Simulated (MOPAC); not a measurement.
**PM7- run of CH4O2Si (SMILES CO[Si]O)**

What is the adiabatic ionisation energy of CH4O2Si at PM7-? 

The calculation is run with MOPAC 23.2.5.

1 further run of the same task is left out (set aside as unsound or not needed).

**1. The molecule**

CH4O2Si has 8 atoms, charge 0, and is taken as a singlet. SMILES: `CO[Si]O`. All atoms were displaced at random from a relaxed shape. The run starts from this shape.

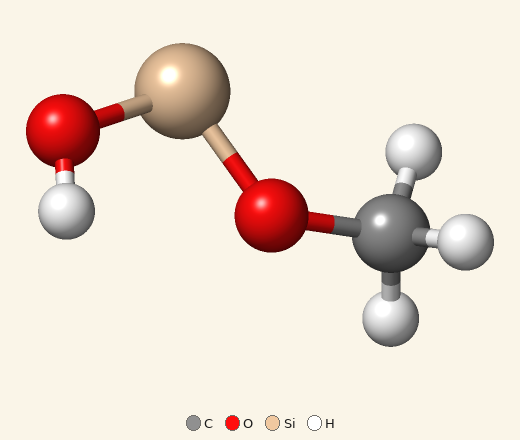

The structure, seen from a chosen angle (carbon grey, oxygen red, silicon light orange, hydrogen white).

**2. A structure relaxation at PM7-**

ch4o2si.mop

```
PM7- MULLIK CYCLES=300 BONDS DISP GNORM=0.02 THREADS=1 AUX(PRECISION=6)
job CH4O2Si

C     -0.606112     1.130073    -0.238087
O      0.018371    -0.158006    -0.208539
Si     0.753271    -0.774003     1.117430
O      1.227235    -2.238561     0.477652
H     -0.116683     1.751992    -1.010023
H     -0.485589     1.632168     0.720073
H     -1.666026     1.046272    -0.471510
H      0.975566    -2.439566    -0.421540
```

Command:

```sh
$ mopac ch4o2si.mop
```

ch4o2si.out:

```text
MOPAC v23.2.5
PM7- CALCULATION RESULTS
[...]
 *  GNORM      - EXIT WHEN GRADIENT NORM DROPS BELOW 0.020
[...]
           Empirical Formula: C H4 O2 Si  =     8 atoms
      MOLECULAR POINT GROUP   :   Cs
[...]
 CYCLE:     1 TIME:   0.000 TIME LEFT:  2.00D  GRAD.:    79.524 HEAT: -83.80970
[...]
 CYCLE:   101 TIME:   0.008 TIME LEFT:  2.00D  GRAD.:     0.028 HEAT: -91.29685
[...]
     SCF FIELD WAS ACHIEVED
[...]
                              SUM =        -91.29685 KCAL/MOL = FINAL HEAT OF FORMATION
          TOTAL ENERGY            =       -869.10223 EV
          ELECTRONIC ENERGY       =      -2291.00004 EV
          CORE-CORE REPULSION     =       1421.89781 EV
          COSMO AREA              =        114.40 SQUARE ANGSTROMS
          COSMO VOLUME            =        100.02 CUBIC ANGSTROMS
          GRADIENT NORM           =          0.02798          =       0.00989 PER ATOM
          IONIZATION POTENTIAL    =          9.942451 EV
          HOMO LUMO ENERGIES (EV) =         -9.942  0.476
          NO. OF FILLED LEVELS    =         12
          MOLECULAR WEIGHT        =         76.1269         POINT GROUP:  Cs
[...]
                             CARTESIAN COORDINATES
   1    C       -0.621632737     1.131582493    -0.335853588
   2    O        0.050499315     0.028621322     0.153837488
   3   Si        0.797313821    -0.904544138     1.165118353
   4    O        1.168592040    -2.199285929     0.338813103
   5    H       -0.072956816     1.481254122    -1.225330215
   6    H       -0.662975068     1.922104397     0.429561924
   7    H       -1.637337107     0.805710762    -0.612064814
   8    H        1.007264237    -2.434362580    -0.580026994
           Empirical Formula: C H4 O2 Si  =     8 atoms
      MOLECULAR POINT GROUP   :   Cs
[...]
              NET ATOMIC CHARGES AND DIPOLE CONTRIBUTIONS
  ATOM NO.   TYPE          CHARGE      No. of ELECS.   s-Pop       p-Pop       d-Pop
    1          C          -0.005353        4.0054     1.07551     2.92984
    2          O          -0.718948        6.7189     1.66190     5.05705
    3         Si           0.702005        3.2980     1.50308     1.59903     0.19588
    4          O          -0.713617        6.7136     1.70573     5.00789
    5          H           0.120416        0.8796     0.87958
    6          H           0.118691        0.8813     0.88131
    7          H           0.120273        0.8797     0.87973
    8          H           0.376535        0.6235     0.62347
 DIPOLE           X         Y         Z       TOTAL
 POINT-CHG.    -1.020     2.376     0.378     2.613
 HYBRID        -0.595    -0.769    -3.220     3.364
 SUM           -1.614     1.607    -2.842     3.642
[...]
 * JOB ENDED NORMALLY *
[...]
```

It took 0.3 s on 1 thread of Arm Neoverse N1, shared host.

Steps, from the record of the run:

```
step  energy from the first frame kept (eV)  largest force (eV/Å)
   0                                 0.0000                2.2538
   5                                -0.2563                0.6885
  10                                -0.3094                0.2044
  15                                -0.3196                0.1116
  20                                -0.3235                0.0639
  25                                -0.3246                0.0031
  30                                -0.3246                0.0016
  35                                -0.3246                0.0014
  40                                -0.3246                0.0008
  45                                -0.3246                0.0030
  50                                -0.3246                0.0006
  55                                -0.3246                0.0006
  60                                -0.3247                0.0010
  65                                -0.3246                0.0186
  70                                -0.3247                0.0009
  75                                -0.3247                0.0006
  80                                -0.3247                0.0081
  85                                -0.3247                0.0044
  90                                -0.3247                0.0037
  95                                -0.3247                0.0007
 100                                -0.3247                0.0007
```

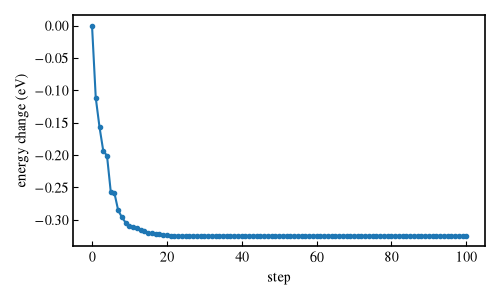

Energy along the run.

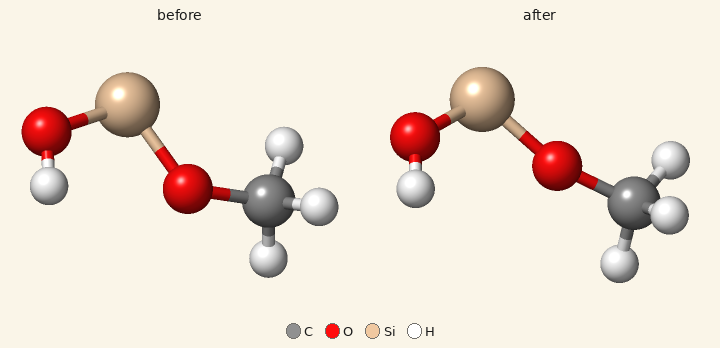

Before and after, at one scale.

After the run. Bond lengths: C1–O2 1.381 Å, O2–Si3 1.566 Å, Si3–O4 1.580 Å, C1–H5 1.102 Å, C1–H6 1.101 Å, C1–H7 1.102 Å, O4–H8 0.962 Å. Angles: C1–O2–Si3 159.6°, O2–Si3–O4 105.2°, O2–C1–H5 107.3°, O2–C1–H6 110.2°, O2–C1–H7 107.5°, Si3–O4–H8 131.3°, H5–C1–H6 110.6°, H5–C1–H7 110.5°, H6–C1–H7 110.6°.

**3. The doublet cation: a geometry optimisation at PM7-**

ch4o2si.mop

```
CHARGE=1 GNORM=0.05 DISP CYCLES=300 PM7- AUX(PRECISION=6) THREADS=1


C -0.621633 1 1.131582 1 -0.335854 1
O 0.050499 1 0.028621 1 0.153837 1
Si 0.797314 1 -0.904544 1 1.165118 1
O 1.168592 1 -2.199286 1 0.338813 1
H -0.072957 1 1.481254 1 -1.225330 1
H -0.662975 1 1.922104 1 0.429562 1
H -1.637337 1 0.805711 1 -0.612065 1
H 1.007264 1 -2.434363 1 -0.580027 1
```

Command:

```sh
$ mopac ch4o2si.mop
```

ch4o2si.out, shortened:

```text
MOPAC v23.2.5
PM7- CALCULATION RESULTS
[...]
 *  GNORM      - EXIT WHEN GRADIENT NORM DROPS BELOW 0.050
[...]
           Empirical Formula: C H4 O2 Si  =     8 atoms
      MOLECULAR POINT GROUP   :   Cs
[...]
 CYCLE:     1 TIME:   0.008 TIME LEFT:  2.00D  GRAD.:   165.491 HEAT:  112.6105
[...]
 CYCLE:    48 TIME:   0.008 TIME LEFT:  2.00D  GRAD.:     0.045 HEAT:  90.81218
[...]
     SCF FIELD WAS ACHIEVED
[...]
                              SUM =         90.81218 KCAL/MOL = FINAL HEAT OF FORMATION
          TOTAL ENERGY            =       -861.20518 EV
          ELECTRONIC ENERGY       =      -2261.94375 EV
          CORE-CORE REPULSION     =       1400.73857 EV
          COSMO AREA              =        112.76 SQUARE ANGSTROMS
          COSMO VOLUME            =         97.95 CUBIC ANGSTROMS
          GRADIENT NORM           =          0.04488          =       0.01587 PER ATOM
          IONIZATION POTENTIAL    =         15.308561 EV
          ALPHA SOMO LUMO (EV)    =        -15.309 -7.091
          BETA  SOMO LUMO (EV)    =        -17.462 -6.866
          NO. OF ALPHA ELECTRONS  =         12
          NO. OF BETA  ELECTRONS  =         11
          MOLECULAR WEIGHT        =         76.1269         POINT GROUP:  Cs
[...]
                             CARTESIAN COORDINATES
[...]
              NET ATOMIC CHARGES AND DIPOLE CONTRIBUTIONS
  ATOM NO.   TYPE          CHARGE      No. of ELECS.   s-Pop       p-Pop       d-Pop
    1          C          -0.048258        4.0483     1.11654     2.93172
    2          O          -0.307173        6.3072     1.59134     4.71584
    3         Si           0.779648        3.2204     0.58381     2.28938     0.34716
    4          O          -0.434164        6.4342     1.57008     4.86409
    5          H           0.170271        0.8297     0.82973
    6          H           0.180971        0.8190     0.81903
    7          H           0.169254        0.8307     0.83075
    8          H           0.489449        0.5106     0.51055
 DIPOLE           X         Y         Z       TOTAL
 POINT-CHG.    -0.272    -0.414    -1.247     1.342
 HYBRID         0.136    -0.766    -0.570     0.964
 SUM           -0.136    -1.180    -1.817     2.171
[...]
                    (S**2)  =    0.756480
[...]
 * JOB ENDED NORMALLY *
[...]
```

It took 0.24 s on 1 thread of Arm Neoverse N1, shared host.

The path in brief:

```csv
step,energy from the first frame kept (eV),largest force (eV/Å)
0,0.0000,4.7621
2,-0.4624,2.6870
4,-0.5724,0.7577
6,-0.6300,0.7558
8,-0.7773,0.5795
10,-0.8448,0.4880
12,-0.8743,1.1306
14,-0.9001,0.3883
16,-0.9180,0.8232
18,-0.9264,0.6414
20,-0.9344,0.1616
22,-0.9408,0.0762
24,-0.9420,0.1411
26,-0.9428,0.1277
28,-0.9437,0.0498
30,-0.9445,0.0441
32,-0.9449,0.0575
34,-0.9451,0.0432
36,-0.9451,0.0211
38,-0.9451,0.0276
40,-0.9452,0.0313
42,-0.9452,0.0157
44,-0.9452,0.0061
46,-0.9453,0.0020
47,-0.9453,0.0013
```

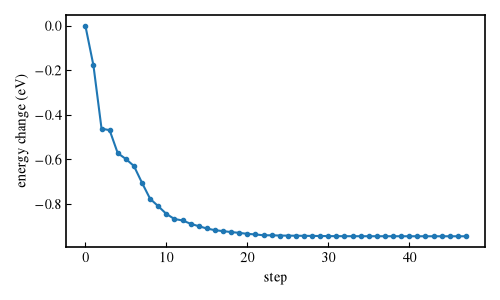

Energy along the run.

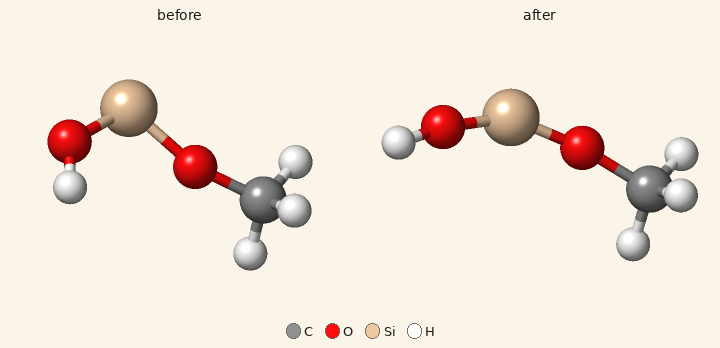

Before and after, at one scale.

After the run. Bond lengths: C1–O2 1.425 Å, O2–Si3 1.436 Å, Si3–O4 1.440 Å, C1–H5 1.105 Å, C1–H6 1.108 Å, C1–H7 1.104 Å, O4–H8 1.029 Å. Angles: C1–O2–Si3 170.0°, O2–Si3–O4 148.0°, O2–C1–H5 107.6°, O2–C1–H6 105.4°, O2–C1–H7 107.8°, Si3–O4–H8 170.1°, H5–C1–H6 111.8°, H5–C1–H7 112.1°, H6–C1–H7 111.8°.

**4. Summary of results**

At PM7-:

```
                                                               quantity           value
                                   run 1, PM7-: total energy at the end    -31.93892 Eh
                                             run 1, PM7-: dipole moment          3.64 D
                                               run 1, PM7-: HOMO energy        -9.94 eV
                                               run 1, PM7-: LUMO energy         0.48 eV
                                             run 1, PM7-: HOMO–LUMO gap        10.42 eV
                                         run 1, PM7-: heat of formation  -91.3 kcal/mol
                                doublet cation: total energy at the end    -31.64871 Eh
                             doublet cation: HOMO energy (over α and β)       -15.31 eV
                             doublet cation: LUMO energy (over α and β)        -7.09 eV
                                      doublet cation: heat of formation   90.8 kcal/mol
                                                   doublet cation: ⟨S²⟩           0.756
adiabatic ionisation energy (to the doublet cation, no zero-point term)        7.897 eV
```

**Reading.** The adiabatic ionisation energy (to the doublet cation, no zero-point term) is 7.90 eV (182 kcal/mol). The optimisation (run 1, PM7-) took 100 steps and changed the energy by -0.325 eV. Mulliken charges (run 1, PM7-) run from -0.88 on O2 to +1.00 on Si3. The optimisation (doublet cation) took 47 steps and changed the energy by -0.945 eV.
